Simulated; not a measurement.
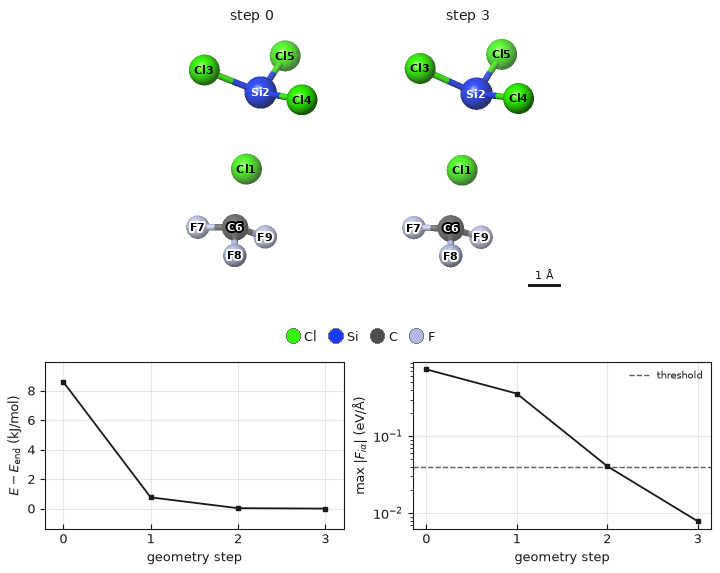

First and last geometry of a constrained relaxation of SiCCl4F3 (multiplicity 2), with the history of the run. The picture is a ball-and-stick view, seen from a free direction.

The reaction that was planned forms Cl1–C6 and breaks Cl1–Si2 (atoms numbered from 1 in input order).

These are results of UKS PBE0-D4/def2-SVP, not measurements.

The input:
```yaml
crystal:
  periodic: [false, false, false]
  atoms:
    - {symbol: Cl, position_ang: [0.059800, 0.006800, 0.333900]}
    - {symbol: Si, position_ang: [-0.359200, 0.051400, -2.283900]}
    - {symbol: Cl, position_ang: [-0.144300, -1.835000, -2.945000]}
    - {symbol: Cl, position_ang: [-2.231500, 0.726300, -2.574700]}
    - {symbol: Cl, position_ang: [1.005600, 1.281600, -3.100500]}
    - {symbol: C, position_ang: [0.366900, -0.049400, 2.322900]}
    - {symbol: F, position_ang: [1.315300, -0.930300, 2.587800]}
    - {symbol: F, position_ang: [-0.754300, -0.400500, 2.927200]}
    - {symbol: F, position_ang: [0.741700, 1.149200, 2.732200]}
basis:
  gaussian: {orbitals: def2-SVP}
magnetization: {spin_polarized: true, initial_magnetization: 1}
hamiltonian: {xc: pbe0, dispersion: d4}
relax: {f_tol: 0.04, max_steps: 150, escape_saddle: false, constraints: [{distance: [0, 5]}, {distance: [0, 1]}]}
```

Run as
```bash
dft run in.yaml --threads 4 --pin off --events-out ev --progress --plain --max-ram 66560MiB --backend cpu
```

### Read the history and describe the run.

It converged. Over 3 geometry steps the energy falls by 8.59 kJ/mol. Largest force component left free by the constraints: 0.74 eV/Å at the start, 0.0078 eV/Å at the end. The largest move after the best rigid fit is that of Cl3, 0.054 Å. By element the largest moves are Cl 0.054 Å, C 0.040 Å, Si 0.040 Å, F 0.014 Å. Near-neighbour distances that change, for instance: Si2–Cl3 2.010 → 2.054 Å, C6–F7 1.321 → 1.304 Å. Among the angles between lasting bonds that change: Cl3–Si2–Cl4 111.5° → 109.4°.

The PBE0-D4/def2-SVP run behind this (9 atoms in its input) took 23 s of wall time on 4 threads of AMD EPYC 7R13. The host was shared, so the time is rough. The program was a development build.
